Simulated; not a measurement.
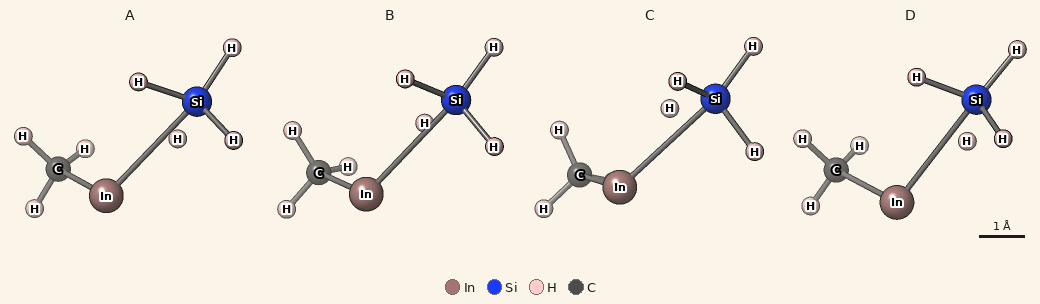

4 geometries from one constrained relaxation of CH7InSi, in shuffled order. The picture is a ball-and-stick view, seen from a free direction.

The reaction that was planned forms Si2–H3 and breaks In1–Si2, In1–H3 (atoms numbered from 1 in input order).

All numbers below come from RKS PBE0-D4/def2-SVP. Settings: held fixed: the distance between atoms 2 (Si) and 3 (H), the distance between atoms 1 (In) and 2 (Si), the distance between atoms 1 (In) and 3 (H), counting from 1; force threshold 0.04 eV/Å; at most 150 steps.

Order the frames from highest to lowest energy.

D, A, B, C. They are steps 0, 3, 7, 14, at +15.1 kJ/mol, +5.83 kJ/mol, +2.26 kJ/mol relative to the last. The energy falls by 15.1 kJ/mol in 14 geometry steps. Largest force component: 0.58 eV/Å at the start, 0.022 eV/Å at the end. The forces were under the threshold at step 10, but the run went on from there. An H atom moves most after the best rigid fit: 1.12 Å. Largest moves by element: H 1.12 Å, In 0.54 Å, C 0.19 Å, Si 0.12 Å. Some distances before and after: C–In 2.330 → 2.260 Å, H–Si 1.471 → 1.498 Å. Among the angles between lasting bonds that change: In–Si–H 77.0° → 85.5°, Si–In–C 105.8° → 112.7°, In–C–H 114.3° → 108.1°. Groups turn about In–Si by about 50°.

Time and hardware: the PBE0-D4/def2-SVP run behind this (10 atoms in its input) took 22 s on 4 threads of Arm Neoverse V1. Command: `dft run in.yaml --threads 4 --pin off --events-out ev --progress --plain --max-ram 9574MiB`. The host was shared, so the time is rough. The program was a development build.
